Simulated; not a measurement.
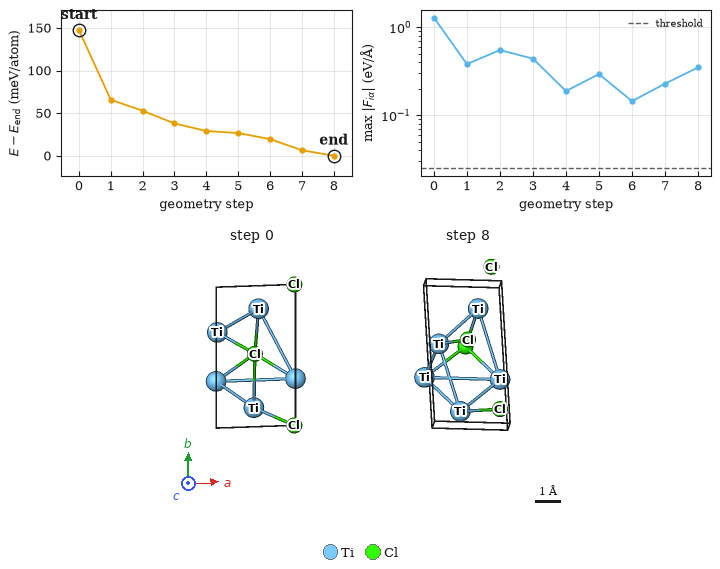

First and last geometry of a relaxation of solid Ti$_{2}$Cl (a generated structure, set up in P1) (coarse preliminary run), with the history of the run. A ball-and-stick model of the cell of the calculation, seen along the c axis.

All numbers below come from DFT PBE, scalar-relativistic, plane waves, PAW. (plane-wave cutoff 420 eV; k-point mesh 8 × 4 × 4; occupations gaussian; smearing width 0.2 eV; no spin polarisation; cell and atoms relaxed; force threshold 0.025 eV/Å; at most 60 steps)

Q: Read the history and describe the run.

A: The run was cut off at its time limit before the relaxation converged, so the last structure is only a point on the way. A Ti atom moves most relative to the cell: 0.81 Å roughly along [1 −1 0]. By element the largest moves are Ti 0.81 Å, Cl 0.68 Å. Cell: a 3.204 → 3.046 Å (−4.9 %), b 5.683 → 5.762 Å (+1.4 %), c 6.160 → 6.139 Å (−0.3 %), α 89.3° → 84.1°, β 90.6° → 88.7°, γ 88.0° → 95.0°. Volume −4.8 %. Among the contacts that change: Cl–Ti 2.675 → 3.984 Å, Cl–Ti 4.299 → 3.207 Å, Ti–Ti 4.043 → 3.105 Å, Ti–Ti 3.068 → 4.000 Å. Among the angles between lasting bonds that change: Ti–Cl–Ti 174.1° → 137.6°, Ti–Cl–Ti 113.2° → 145.6°, Ti–Cl–Ti 173.6° → 141.9°. The space group stays P1 (No. 1). After 8 geometry steps the energy has fallen by 147 meV per atom. Largest force component: 1.3 eV/Å at the start, 0.35 eV/Å at the end. Pressure: −5.42 GPa at the start and 0.21 GPa at the end.

Time and hardware: the PBE cell relaxation behind this (6 atoms in its input) was stopped at its time limit after 8.4 min of wall time on one thread of Intel Xeon at 2.5 GHz (Skylake/Cascade Lake), with a peak memory of 0.51 GiB. The command was `dft run input.yaml --threads 1 --pin off --max-ram 2560MiB --backend cpu --events-out ev --progress --plain --runs-dir out`. The host was shared, so the time is rough. The program was a development build.
